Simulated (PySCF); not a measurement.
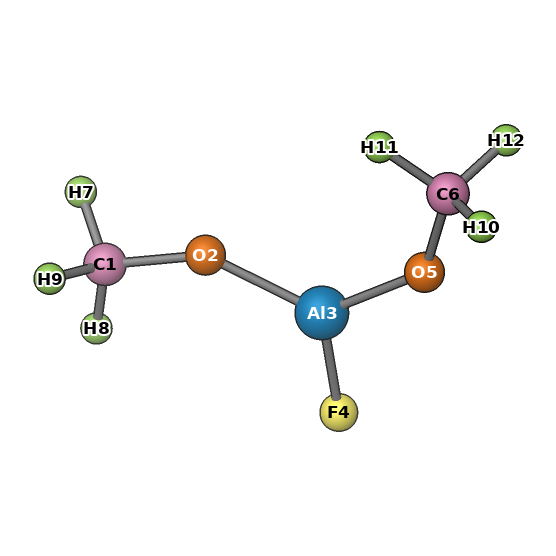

Computed geometry: PBE0-D3(BJ)/def2-SVP optimisation. No frequency run is at hand to confirm it as a minimum. Electric field gradients from the ground-state density, HF/pcJ-1 (PySCF 2.14.0), non-relativistic apart from any core potentials.

Give the largest field-gradient component, the quadrupole coupling constant and the asymmetry for 17O at O2 (Q = −25.6 mb), 27Al at Al3 (Q = 146.6 mb), 17O at O5 (Q = −25.6 mb), 2H at H7 (Q = 2.86 mb), 2H at H8 (Q = 2.86 mb).

```csv
atom,V_zz (a.u.),e²qQ/h (MHz),η
O2,1.697,−10.20,0.02
Al3,1.049,36.1,0.24
O5,1.703,−10.24,0.02
H7,0.276,0.185,0.08
H8,0.272,0.183,0.10
```

Run time: the HF/pcJ-1 indirect spin-spin coupling run behind this (12 atoms in its input) needed 27 s of wall time on one thread of Arm Neoverse V1, with a peak memory of 0.91 GiB. The host was shared with other jobs.
